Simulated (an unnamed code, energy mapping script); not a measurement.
# EuO in the rock-salt structure: exchange couplings from total energies, part 2 of 4

Wanted: the magnetic order of EuO in the rock-salt structure, its couplings and an estimate of its ordering temperature, by PBE+U (6 eV).

PBE with U = 6 eV on Eu f, ortho-atomic projectors; plane waves, U on orthogonalised atomic orbitals unless named otherwise, collinear spin, no spin–orbit coupling.

So far: Set-up; Probe run; Seed run in the crystal's own cell.

## Step 4: Order 1: parallel, cell A of 4 atoms

The parallel order is the zero of energy for this cell and mesh.

Input file input.yaml:

```yaml
crystal:
  lattice:
    - [0.0, -2.58989784, -2.58989784]
    - [0.0, 2.58989784, -2.58989784]
    - [5.17979568, 0.0, 0.0]
  atoms:
    - { symbol: Eu, position: [0.5, 0.5, 0.5], spin: 7.0 }
    - { symbol: Eu, position: [0.0, 0.0, 0.0], spin: 7.0 }
    - { symbol: O, position: [0.5, 0.5, 0.0] }
    - { symbol: O, position: [0.0, 0.0, 0.5] }
magnetization:
  spin_polarized: true
kpoints:
  mp_grid: { grid: [7, 7, 5] }
hamiltonian:
  xc: pbe
  hubbard:
    sites:
      - { species: Eu, l: f, u_eff: 6.0 }
      - { site: 0, l: f, u_eff: 6.0, starting_ns: [{ spin: up, occupation_matrix: eu1_major }, { spin: down, occupation_matrix: eu1_minor }] }
      - { site: 1, l: f, u_eff: 6.0, starting_ns: [{ spin: up, occupation_matrix: eu1_major }, { spin: down, occupation_matrix: eu1_minor }] }
    projectors: ortho-atomic
    occupation_matrices:
      eu1_major:
        matrix:
          - [0.99, 0.0, 0.0, 0.0, 0.0, 0.0, 0.0]
          - [0.0, 0.992, 0.0, 0.0, 0.0, 0.002, 0.0]
          - [0.0, 0.0, 0.992, 0.0, 0.0, 0.0, -0.002]
          - [0.0, 0.0, 0.0, 0.994, 0.0, 0.0, 0.0]
          - [0.0, 0.0, 0.0, 0.0, 0.987, 0.0, 0.0]
          - [0.0, 0.002, 0.0, 0.0, 0.0, 0.991, 0.0]
          - [0.0, 0.0, -0.002, 0.0, 0.0, 0.0, 0.991]
      eu1_minor:
        matrix:
          - [0.004, 0.0, 0.0, 0.0, 0.0, 0.0, 0.0]
          - [0.0, 0.003, 0.0, 0.0, 0.0, -0.001, 0.0]
          - [0.0, 0.0, 0.003, 0.0, 0.0, 0.0, 0.001]
          - [0.0, 0.0, 0.0, 0.002, 0.0, 0.0, 0.0]
          - [0.0, 0.0, 0.0, 0.0, 0.001, 0.0, 0.0]
          - [0.0, -0.001, 0.0, 0.0, 0.0, 0.003, 0.0]
          - [0.0, 0.0, 0.001, 0.0, 0.0, 0.0, 0.003]
scf:
  occupations: { method: fermi_dirac, width: 0.05 }
output:
  eigenvalues: true
  write_density: true
  write_potential: true
  elf: true
  volumetric_format: npy
```

On the command line:

```sh
$ dft run input.yaml --threads 4 --pin off --max-ram 8192MiB --backend cpu --events-out ev --progress --plain --runs-dir out
```

Numbers of over 12 decimals in the logs are rounded to 6 here.

Log:

```text
Warning: crystal.symmetry: narrowed to the stabiliser of the occupation matrices — unitary ops 32 → 16; lowered by the specified shells (site 0, l: f), (site 1, l: f); largest admitted image defect 4.4e-16, smallest excluded 5.6e-4 — at a rounding scale rather than a splitting's, so precision (not physics) most likely lowered the group: (i) a fixed point transcribed at too few decimals — re-emit the block at full precision (to 7 decimals or more, rounded to nearest) from a symmetrised source (a converged report's `n_mat` / `n_mat_spinor`) (of a frozen-density pass: in the run whose state it reads); [rest of the remark cut]
[...]
Crystal: 4 atoms, lattice volume = 69.488 Å³
Basis set: ecut = 420 eV, 1337 PW (Γ)
Bands: 36, of which v1, the nominal top of the filled ones, is band 23 counted from 1 (22 counted from 0)
Symmetry: 16 space group operations
k-points: 48 of 245
[...]
Starting moments: Σ|m| = 14 μB on 2 of 4 sites
[...]
SCF iter   1: F=—  HF=-18671.442297 eV  |F-HF|=—  |Δ(HF+E_count)|=         —  Δρ=3.49e-1 (↑3.49e-1 ↓2.72e-1)  dr2=1.48e1  dr2_m=5.90e1  M=14.000 μB ∫|m|=14.403 μB  β_m=1.00  ethr=3.10e-3  ⟨swp⟩=5.2  Hψ=11840  notcnv=0
[...]
spin=Collinear: Resta preconditioning applied to the charge; magnetization (m = ρ↑ − ρ↓) channel mixes plain (no charge-response kernel on spin).
SCF iter   2: F=—  HF=-18656.551744 eV  |F-HF|=—  |Δ(HF+E_count)|=    1.49e1  Δρ=6.36e-2 (↑6.36e-2 ↓3.23e-2)  dr2=2.82e0  dr2_m=1.05e0  M=14.000 μB ∫|m|=14.356 μB  β_m=1.00  ethr=3.10e-3  ⟨swp⟩=3.5  Hψ=9515  notcnv=0  defer=211
[...]
SCF iter   5: F=—  HF=-18670.214444 eV  |F-HF|=—  |Δ(HF+E_count)|=    4.00e0  Δρ=7.57e-3 (↑5.78e-3 ↓7.57e-3)  dr2=1.25e-2  dr2_m=2.49e-2  M=14.000 μB ∫|m|=14.373 μB  β_m=0.30  ethr=1.03e-4  ⟨swp⟩=3.6  Hψ=8317  notcnv=0  defer=232
[...]
spin-set hold released at iteration 5 (site moments contracting): the magnetisation degrees of freedom join the quasi-Newton model from the next iteration; the mixer history was flushed
SCF iter   6: F=—  HF=-18671.502591 eV  |F-HF|=—  |Δ(HF+E_count)|=    1.29e0  Δρ=7.66e-3 (↑5.00e-3 ↓7.66e-3)  dr2=1.11e-2  dr2_m=2.36e-2  M=14.000 μB ∫|m|=14.369 μB  β_m=0.64  ethr=2.72e-5  ⟨swp⟩=3.3  Hψ=7241  notcnv=0  defer=231
[...]
SCF iter  13: F=-18673.054745 eV  HF=-18673.054745 eV  |F-HF|=8.29e-9  |Δ(HF+E_count)|=   5.65e-7  Δρ=2.97e-6 (↑2.97e-6 ↓1.63e-6)  dr2=9.00e-9  dr2_m=1.71e-9  M=14.000 μB ∫|m|=14.378 μB  ethr=2.17e-10  ⟨swp⟩=11.3  Hψ=15466  notcnv=0
SCF 1 converged in 13 iterations: F = -18673.054745 eV  dr2 = 9.00e-9
[...]
SCF converged after 13 iterations
Magnetization: 14.0000 μB (30.0000 up, 16.0000 down)
Absolute magnetization: 14.3776 μB (∫|ρ↑−ρ↓|, with the PAW one-centre terms)
[...]
Per-site moments (μB) at R_I (Å): [(6.772834, 1.068332859), (6.772834, 1.068332859), (-0.082453, 1.068332859), (-0.082453, 1.068332859)]
Free energy (F): -18673.054745 eV
[...]
Internal energy: -18673.054485 eV  (E = F + TS)
E sigma→0 (E₀):  -18673.054615 eV
Entropy (-TS):   -0.000259 eV (-0.065 meV/atom)
Fermi energy:    12.614619 eV
[...]
--- Specified on-site occupations, and those of the state reported ---
  electrons in the specified blocks: 13.9120 specified, 13.9108 found
  site 0 (l=f) ↓: largest change of an orbital's occupation 0.0009; electrons 0.0190 specified, 0.0178 found; spectral distance 0.0014
[...]
site 0 (l=f) ↑: largest change of an orbital's occupation 0.0004; electrons 6.9370 specified, 6.9377 found; spectral distance 0.0007
[...]
--- Band table (eV; the first three rows and the last of 96) ---
  k-point 0 ↑: bands = [... 19 lower, 11.5706, 11.5706, 11.6534, 11.6965, 11.6965, 11.6971, 12.1925, 12.1925, ... 9 higher]
  k-point 1 ↑: bands = [... 19 lower, 11.5632, 11.5632, 11.5683, 11.6655, 11.6655, 11.6713, 12.1323, 12.1886, ... 9 higher]
  k-point 2 ↑: bands = [... 19 lower, 11.5623, 11.5623, 11.6012, 11.6012, 11.6084, 11.6474, 11.8346, 12.1935, ... 9 higher]
  k-point 47 ↓: bands = [... 19 lower, 17.3540, 19.1300, 19.2160, 21.1180, 21.2598, 21.6385, 21.6396, 21.7110, ... 9 higher]
Occupation matrices written to <dir>
```

It took 16 s on 4 threads of Arm Neoverse N1, shared host; peak memory 0.51 GiB; 51 s of CPU time.

Spin moment in the sphere by atom:

| atom | spin moment in the sphere (μB) |
| --- | --- |
| Eu1 | 6.77 |
| Eu2 | 6.77 |
| O3 | -0.08 |
| O4 | -0.08 |

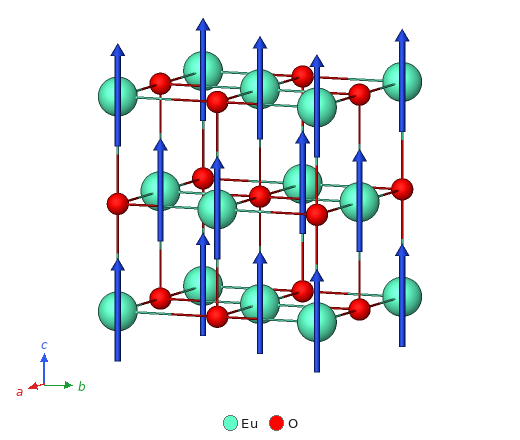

Spin moment in the sphere as arrows, the longest 6.77 μB. Up and down stand for the sign. Arrows give size and sign along the axis of quantisation, drawn up and down the page. Some periodic images of atoms are drawn too.

The run ends ferromagnetic.

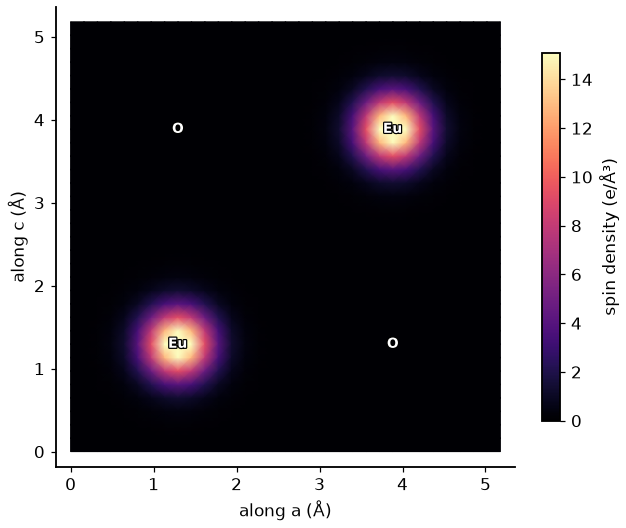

Spin density in the ac plane of the conventional cell at fractional y = 0.000, with atoms of Eu and O within 0.2 Å of it. The map starts off the cell's origin, so that atoms lie inside it.

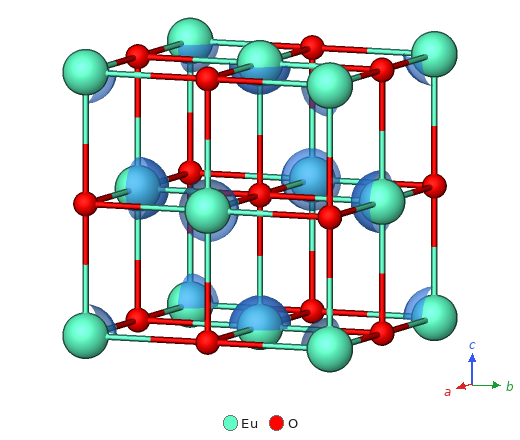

Surface of spin density = 1.8 e/Å³, which holds about 70 % of the integral of its size.

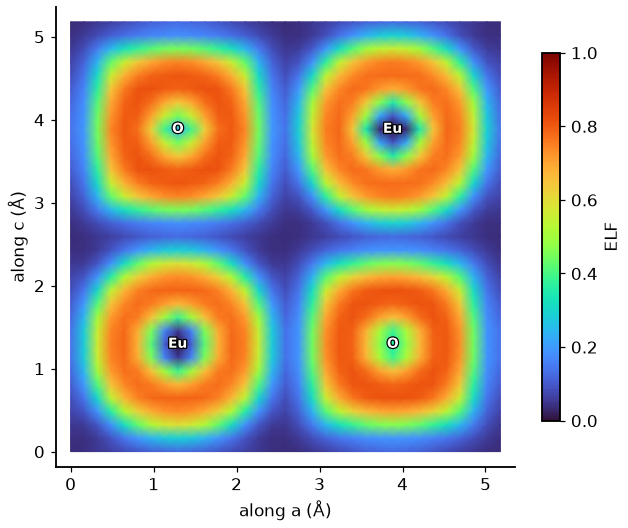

ELF in the ac plane of the conventional cell at fractional y = 0.000, with atoms of Eu and O within 0.2 Å of it. It is the smooth field of the valence electrons, not physical close to the nuclei. The map starts off the cell's origin, so that atoms lie inside it.

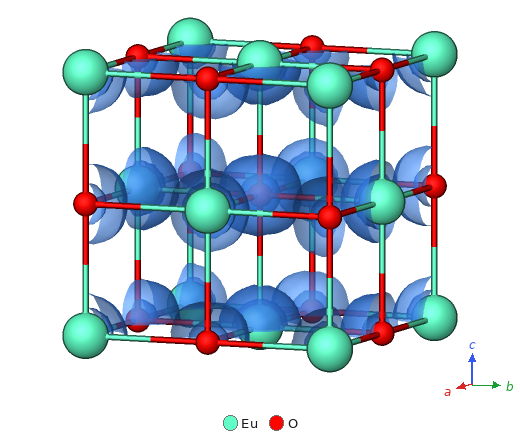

Surface of ELF = 0.74.

## Step 5: Run 2 (compensated +−; cell A, 4 atoms)

This order reverses 8 of the 12 neighbours at 3.66 Å, 0 of the 6 neighbours at 5.18 Å and 16 of the 24 neighbours at 6.34 Å, counted for an average magnetic atom.

Edit input.yaml of step 4 so:

```diff
@@ -7,3 +7,3 @@
     - { symbol: Eu, position: [0.5, 0.5, 0.5], spin: 7.0 }
-    - { symbol: Eu, position: [0.0, 0.0, 0.0], spin: 7.0 }
+    - { symbol: Eu, position: [0.0, 0.0, 0.0], spin: -7.0 }
     - { symbol: O, position: [0.5, 0.5, 0.0] }
@@ -20,3 +20,3 @@
       - { site: 0, l: f, u_eff: 6.0, starting_ns: [{ spin: up, occupation_matrix: eu1_major }, { spin: down, occupation_matrix: eu1_minor }] }
-      - { site: 1, l: f, u_eff: 6.0, starting_ns: [{ spin: up, occupation_matrix: eu1_major }, { spin: down, occupation_matrix: eu1_minor }] }
+      - { site: 1, l: f, u_eff: 6.0, starting_ns: [{ spin: up, occupation_matrix: eu1_minor }, { spin: down, occupation_matrix: eu1_major }] }
     projectors: ortho-atomic
```

Log:

```text
[...]
Crystal: 4 atoms, lattice volume = 69.488 Å³
Basis set: ecut = 420 eV, 1337 PW (Γ)
Bands: 36, of which v1, the nominal top of the filled ones, is band 23 counted from 1 (22 counted from 0)
Symmetry: 8 space group operations
k-points: 48 of 245
[...]
Starting moments: Σ|m| = 14 μB on 2 of 4 sites
[...]
the translation (0.5, 0.5, 0.5) carries every atom to within crystal.symmetry.tolerance of an atom of its element with the starting moment reversed, but both spin channels are solved: the dense FFT box has an odd point count along it
SCF iter   1: F=—  HF=-18671.777307 eV  |F-HF|=—  |Δ(HF+E_count)|=         —  Δρ=3.14e-1 (↑3.14e-1 ↓3.14e-1)  dr2=1.49e1  dr2_m=5.93e1  M=0.000 μB ∫|m|=14.142 μB  β_m=1.00  ethr=3.10e-3  ⟨swp⟩=5.0  Hψ=11724  notcnv=0  defer=18
[...]
SCF iter  14: F=-18673.016029 eV  HF=-18673.016029 eV  |F-HF|=5.09e-11  |Δ(HF+E_count)|=   1.57e-8  Δρ=2.36e-6 (↑2.36e-6 ↓1.30e-6)  dr2=1.79e-9  dr2_m=1.69e-9  M=0.000 μB ∫|m|=14.047 μB  ethr=1.16e-10  ⟨swp⟩=2.6  Hψ=10618  notcnv=0
SCF 1 converged in 14 iterations: F = -18673.016029 eV  dr2 = 1.79e-9
[...]
SCF converged after 14 iterations
[...]
Magnetization: 0.0000 μB (23.0000 up, 23.0000 down)
Absolute magnetization: 14.0486 μB (∫|ρ↑−ρ↓|, with the PAW one-centre terms)
[...]
Per-site moments (μB) at R_I (Å): [(6.759881, 1.068332859), (-6.759876, 1.068332859), (0.028719, 1.068332859), (-0.028717, 1.068332859)]
Free energy (F): -18673.016029 eV
[...]
Internal energy: -18673.016021 eV  (E = F + TS)
E sigma→0 (E₀):  -18673.016025 eV
Entropy (-TS):   -0.000008 eV (-0.002 meV/atom)
Fermi energy:    12.740951 eV
[...]
--- Specified on-site occupations, and those of the state reported ---
  electrons in the specified blocks: 13.9120 specified, 13.9269 found
[...]
--- Band table (eV; the first three rows and the last of 96) ---
  k-point 0 ↑: bands = [... 19 lower, 11.7676, 12.0728, 12.2919, 12.2919, 13.1008, 13.8782, 16.0558, 16.0558, ... 9 higher]
  k-point 1 ↑: bands = [... 19 lower, 11.7177, 11.9080, 12.2742, 12.2742, 13.2892, 14.4407, 15.7517, 16.4945, ... 9 higher]
  k-point 2 ↑: bands = [... 19 lower, 11.6417, 11.7869, 12.2537, 12.2537, 13.7439, 14.9935, 15.3681, 16.5203, ... 9 higher]
  k-point 47 ↓: bands = [... 19 lower, 11.6772, 11.6980, 11.7289, 11.7897, 15.1588, 15.2757, 17.0765, 17.1047, ... 9 higher]
Occupation matrices written to <dir>
```

Wall time 17 s (4 threads); peak memory 0.53 GiB.

Spin moment in the sphere by atom:

| atom | spin moment in the sphere (μB) |
| --- | --- |
| Eu1 | 6.76 |
| Eu2 | -6.76 |
| O3 | 0.03 |
| O4 | -0.03 |

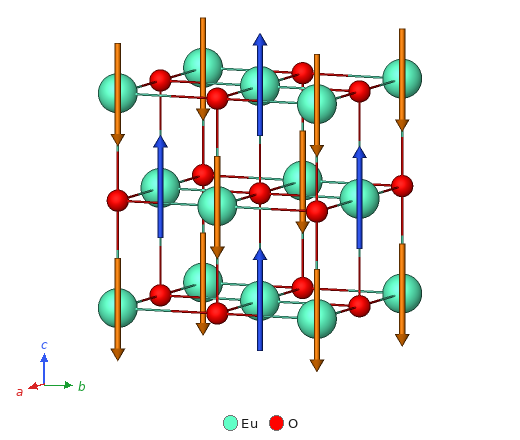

Spin moment in the sphere as arrows, the longest 6.76 μB. Up and down stand for the sign. Arrows give size and sign along the axis of quantisation, drawn up and down the page. The two directions have two colours. Some periodic images of atoms are drawn too.

The run ends antiferromagnetic, 19.30 meV a magnetic atom above the parallel order of its cell.

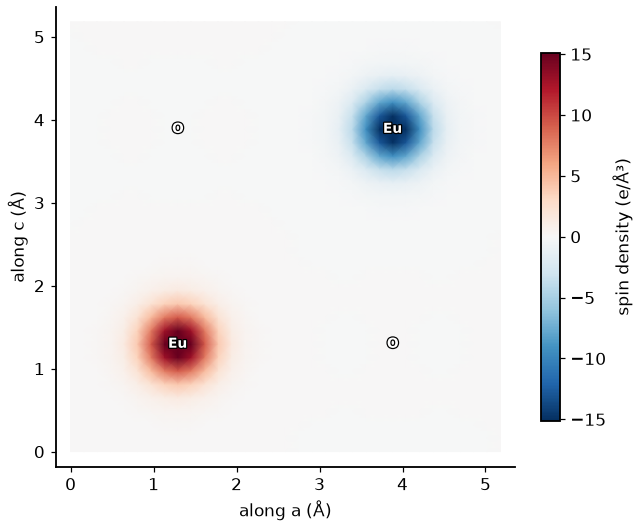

Spin density in the ac plane of the conventional cell at fractional y = 0.000, with atoms of Eu and O within 0.2 Å of it. The map starts off the cell's origin, so that atoms lie inside it.

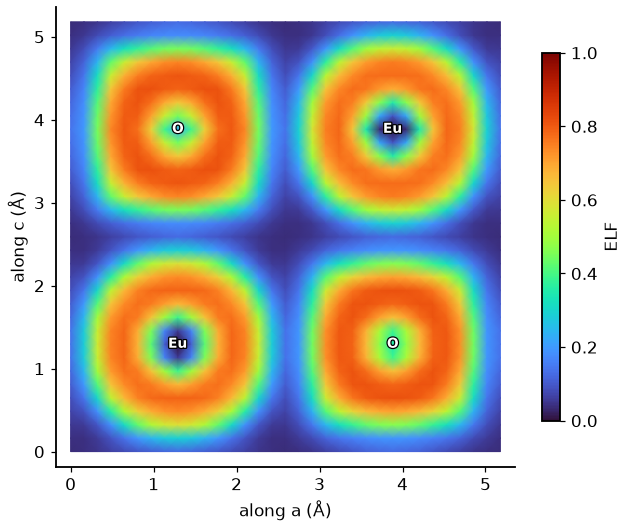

ELF in the ac plane of the conventional cell at fractional y = 0.000, with atoms of Eu and O within 0.2 Å of it. It is the smooth field of the valence electrons, not physical close to the nuclei. The map starts off the cell's origin, so that atoms lie inside it.

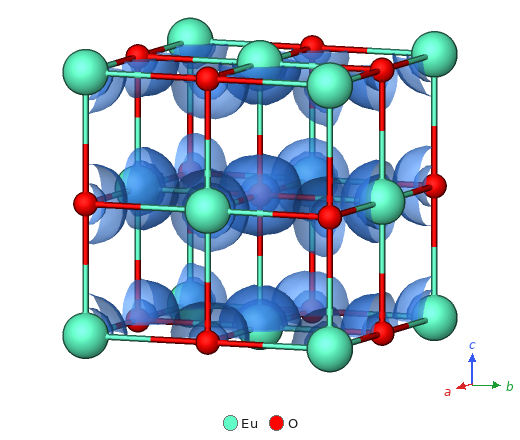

Surface of ELF = 0.74.

## Step 6: Another try at this order

The input is changed once more, to see how this run answers a poor choice.

Edit input.yaml of step 5 so:

```diff
@@ -42,8 +42,4 @@
 scf:
-  occupations: { method: fermi_dirac, width: 0.05 }
+  max_iter: 80
 output:
   eigenvalues: true
-  write_density: true
-  write_potential: true
-  elf: true
-  volumetric_format: npy
```

Log:

```text
Error: YAML parse error: `scf.occupations.method` is required: fixed only where the cell keeps a band gap throughout the run, explicit beside scf.occupations.values (under evaluate: without them), else a smearing such as fermi_dirac (scf.occupations.width is optional; its entry in the input reference gives the default)
```

Elapsed: 0.04 s, on 4 threads; peak memory 0.024 GiB.

The program refused the input before any cycle.

The program's message: “Error: YAML parse error: `scf.occupations.method` is required: fixed only where the cell keeps a band gap throughout the run, explicit beside scf.occupations.values (under evaluate: without them), els …”

The change that led to it: scf.occupations = null.

## Step 7: Order 3: parallel, cell B of 4 atoms

The parallel order again, as the reference for this cell.

This run holds the same structure in another cell (c 5.180 → 6.344 Å, α 90.0 → 73.2°, β 90.0 → 73.2°, γ 90.0 → 60.0°).

Edit input.yaml of step 6 so:

```diff
@@ -3,9 +3,9 @@
     - [0.0, -2.58989784, -2.58989784]
-    - [0.0, 2.58989784, -2.58989784]
-    - [5.17979568, 0.0, 0.0]
+    - [-2.58989784, 0.0, -2.58989784]
+    - [2.58989784, 2.58989784, -5.17979568]
   atoms:
     - { symbol: Eu, position: [0.5, 0.5, 0.5], spin: 7.0 }
-    - { symbol: Eu, position: [0.0, 0.0, 0.0], spin: -7.0 }
-    - { symbol: O, position: [0.5, 0.5, 0.0] }
-    - { symbol: O, position: [0.0, 0.0, 0.5] }
+    - { symbol: Eu, position: [0.0, 0.0, 0.0], spin: 7.0 }
+    - { symbol: O, position: [0.75, 0.75, 0.75] }
+    - { symbol: O, position: [0.25, 0.25, 0.25] }
 magnetization:
@@ -13,3 +13,3 @@
 kpoints:
-  mp_grid: { grid: [7, 7, 5] }
+  mp_grid: { grid: [8, 8, 8] }
 hamiltonian:
@@ -20,3 +20,3 @@
       - { site: 0, l: f, u_eff: 6.0, starting_ns: [{ spin: up, occupation_matrix: eu1_major }, { spin: down, occupation_matrix: eu1_minor }] }
-      - { site: 1, l: f, u_eff: 6.0, starting_ns: [{ spin: up, occupation_matrix: eu1_minor }, { spin: down, occupation_matrix: eu1_major }] }
+      - { site: 1, l: f, u_eff: 6.0, starting_ns: [{ spin: up, occupation_matrix: eu1_major }, { spin: down, occupation_matrix: eu1_minor }] }
     projectors: ortho-atomic
@@ -42,3 +42,3 @@
 scf:
-  max_iter: 80
+  occupations: { method: fermi_dirac, width: 0.05 }
 output:
```

Log:

```text
[...]
Crystal: 4 atoms, lattice volume = 69.488 Å³
Basis set: ecut = 420 eV, 1345 PW (Γ)
Bands: 36, of which v1, the nominal top of the filled ones, is band 23 counted from 1 (22 counted from 0)
Symmetry: 8 space group operations
k-points: 150 of 512
[...]
Starting moments: Σ|m| = 14 μB on 2 of 4 sites
[...]
k-point 1 ↑: bands = [... 19 lower, 11.4381, 11.6794, 11.6794, 11.6820, 11.6820, 11.6905, 11.6954, 11.7039, ... 9 higher]
  k-point 2 ↑: bands = [... 19 lower, 11.4633, 11.6464, 11.6464, 11.6964, 11.7030, 11.7148, 11.7271, 11.7271, ... 9 higher]
  k-point 149 ↓: bands = [... 19 lower, 18.0262, 19.6356, 19.6356, 20.1566, 20.1566, 21.5661, 21.5661, 21.8294, ... 9 higher]
Occupation matrices written to <dir>
[key lines of the parts left out:]
SCF converged after 14 iterations
Magnetization: 14.0000 μB (30.0000 up, 16.0000 down)
Free energy (F): -18673.055486 eV
Fermi energy:    12.603814 eV
```

Wall time 47 s (4 threads); peak memory 0.87 GiB; 2.4 min of CPU time.

The run ends ferromagnetic. For each magnetic atom its energy differs from the parallel run of the first cell by -0.38 meV, an error that one common reference would have brought in.

(Continued in part 3 of 4.)

[Logs and program files are shortened in this print: banners, set-up blocks, solver, clock and traceback lines can be left out without a mark of their own.]

[Logs are printed without paths, hosts, clocks, repeated set-up lines and the standing remarks that a program may print on its own settings, such as how far it seeks lower states.]

[Hosts, paths, dates, database ids (printed as entryN), source tags and the programs' standing remarks are cut or masked in the printed files.]

[Where a cell is said to come from a database of computed structures, the database is the Materials Project.]
